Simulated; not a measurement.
## AcP: single-point calculation

- system: AcP (Fm-3m, 2 atoms in the cell)
- method: DFT, PBEsol, plane waves, PAW

The structure was built on a prototype by a generator; it need not be a known phase. The run did not end well. Figures and captions count atoms from 1; the log counts them from 0 in places.

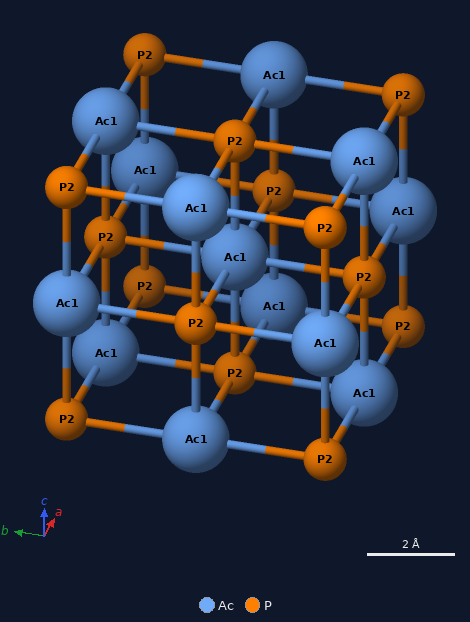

Figure 1. The structure as given in the input (ball-and-stick view of the cell 4 times as large as that of the calculation, set on its symmetry axes, seen at an oblique angle; atoms are numbered from 1 in the order of the input). Near neighbours in the crystal (not all of them lie inside the picture): Ac has 6 P at 3.11 Å; P has 6 Ac at 3.11 Å.

The input:
```yaml
crystal:
  lattice:
    - [0.0, 3.1116635987, 3.1116635987]
    - [3.1116635987, 0.0, 3.1116635987]
    - [3.1116635987, 3.1116635987, 0.0]
  atoms:
    - { symbol: Ac, position: [0.5, 0.5, 0.5] }
    - { symbol: P, position: [0.0, 0.0, 0.0] }
basis:
  ecutwfc: 600
  ecutrho_ratio: 5
kpoints:
  mp_grid: { grid: [8, 8, 8] }
hamiltonian:
  xc: pbesol
scf:
  occupations: { method: gaussian, width: 0.05 }
  mixing: { preconditioner: kerker_dos }
  lower_state_search: full
output:
  forces: true
  stress: true
```

Machine: 4 threads of an Arm (aarch64) CPU, shared host.

Launched with:
```bash
dft run input.yaml --threads 4 --pin off --max-ram 4096MiB --backend cpu --events-out ev --progress --plain --runs-dir out
```

Output:
```
the run goes by scf.lower_state_search full: where its kind and settings allow, a search for a lower-energy state can add stability tests and further SCF calculations, which can take many times as long as the SCF (see the manual's entry of the key); standard usually adds fewer, off none
Engine: dft, aarch64-unknown-linux-gnu
Pseudopotentials: kind: paw
Pseudopotential: Ac, paw, valence charge 21, recommended cutoff 590 eV (normal), Ac.paw
Pseudopotential: P, paw, valence charge 5, recommended cutoff 420 eV (normal), P.paw
Functional definition: PBEsol
  exchange = pbesol_x
  correlation = pbesol_c
Crystal: 2 atoms, lattice volume = 60.257 Å³
Basis set: ecut = 600 eV, 1989 PW (Γ), exchange–correlation on 80×80×80 points (8 copies of the dense FFT grid, shifted against one another)
Bands: 17, of which v1, the nominal top of the filled ones, is band 13 counted from 1 (12 counted from 0)
Symmetry: 48 space group operations
Space group: Fm-3m (ITA 225), of the structure as read, at distance tolerance 3.9e-5 Å
k-points: 29 of 512
Non-local potential: Ac, projectors of the file, l = 0: 3, l = 1: 3, l = 2: 3, l = 3: 3
Non-local potential: P, projectors of the file, l = 0: 2, l = 1: 2, l = 2: 2
PAW form: soft (Blöchl's): semilocal exchange-correlation on the pseudo side does not see the compensation charge
PAW frozen core: Ac, regenerated for the run's functional, and the local potential with it (the file was generated under x = pbe(κ = 0.804, μ = 0.2195149727645171), c = pbe(β = 0.06672455060314922))
PAW frozen core: P, regenerated for the run's functional, and the local potential with it (the file was generated under x = pbe(κ = 0.804, μ = 0.2195149727645171), c = pbe(β = 0.06672455060314922))
PAW one-centre angular grid: Ac, 590 points (default); XC on 64 Gauss nodes
PAW one-centre angular grid: P, 110 points (default); XC on 64 Gauss nodes
Initial density: superposition of atomic densities (chi_scale 0.1, normalization cell, long waves kept (reshape's long-wave potential 0.00 eV rms))
Initial wavefunctions: pseudopotential atomic-orbital guess
Functional: x = pbesol(κ = 0.804, μ = 0.12345679012345678), c = pbesol(β = 0.046)
SCF iter   1: F=—  HF=-16601.419039 eV  |F-HF|=—  |Δ(HF+E_count)|=         —  Δρ=2.20e-2  dr2=4.34e-1  ethr=3.10e-3  ⟨swp⟩=9.1  Hψ=3489  notcnv=0
SCF iter   2: F=—  HF=-16601.339460 eV  |F-HF|=—  |Δ(HF+E_count)|=   7.96e-2  Δρ=1.07e-2  dr2=6.61e-2  ethr=1.67e-3  ⟨swp⟩=2.4  Hψ=942  notcnv=0
SCF iter   3: F=—  HF=-16601.330258 eV  |F-HF|=—  |Δ(HF+E_count)|=   9.20e-3  Δρ=4.84e-3  dr2=1.45e-2  ethr=2.54e-4  ⟨swp⟩=3.3  Hψ=842  notcnv=0
SCF iter   4: F=—  HF=-16601.329854 eV  |F-HF|=—  |Δ(HF+E_count)|=   4.04e-4  Δρ=4.85e-4  dr2=7.96e-5  ethr=5.58e-5  ⟨swp⟩=2.1  Hψ=586  notcnv=0
SCF iter   5: F=—  HF=-16601.329890 eV  |F-HF|=—  |Δ(HF+E_count)|=   3.54e-5  Δρ=1.20e-4  dr2=3.12e-6  ethr=3.06e-7  ⟨swp⟩=2.1  Hψ=715  notcnv=0
SCF iter   6: F=-16601.329890 eV  HF=-16601.329890 eV  |F-HF|=2.21e-8  |Δ(HF+E_count)|=   6.75e-7  Δρ=7.94e-6  dr2=3.49e-8  ethr=3.85e-10  ⟨swp⟩=8.7  Hψ=3412  notcnv=0
SCF 1 converged in 6 iterations: F = -16601.329890 eV  dr2 = 3.49e-8
  greatest PAW one-centre occupation: 0.994 electrons in one spin orbital (limit 2), on the Ac atom at site 0 (counted from 0), in its partial waves of l = 2
Symmetry: 1 space group operations
k-points: 260 of 512 (time reversal used)
Initial density: read from a saved state, or passed on in memory by an earlier SCF of this step, an earlier step, the calling program or the single point that the run made first
iter 1 solved again at ethr=6.80e-9 eV; its pass at ethr=3.10e-3 eV (dr2=1.77e-6 eV) is discarded
SCF iter   1: F=—  HF=-16601.329890 eV  |F-HF|=—  |Δ(HF+E_count)|=         —  Δρ=7.94e-6  dr2=3.48e-8  ethr=6.80e-9  ⟨swp⟩=5.9  Hψ=51009  notcnv=0
SCF iter   2: F=-16601.329890 eV  HF=-16601.329890 eV  |F-HF|=1.18e-9  |Δ(HF+E_count)|=   5.05e-8  Δρ=3.95e-6  dr2=5.57e-9  ethr=1.34e-10  ⟨swp⟩=3.0  Hψ=10067  notcnv=0
SCF 2 converged in 2 iterations: F = -16601.329890 eV  dr2 = 5.57e-9
```

Outcome:

| quantity | value |
| --- | --- |
| outcome | stopped at the time limit |
| space group (tolerance 0.01 Å) | Fm-3m (225) |
| wall time | 96 s (CPU time 93 s) |
| peak memory | 0.82 GiB |

Diagnosis:

Settings chosen away from the usual ones: scf.mixing.preconditioner = "kerker_dos", scf.lower_state_search = "full". The run was cut off by its time limit, so the output is incomplete.
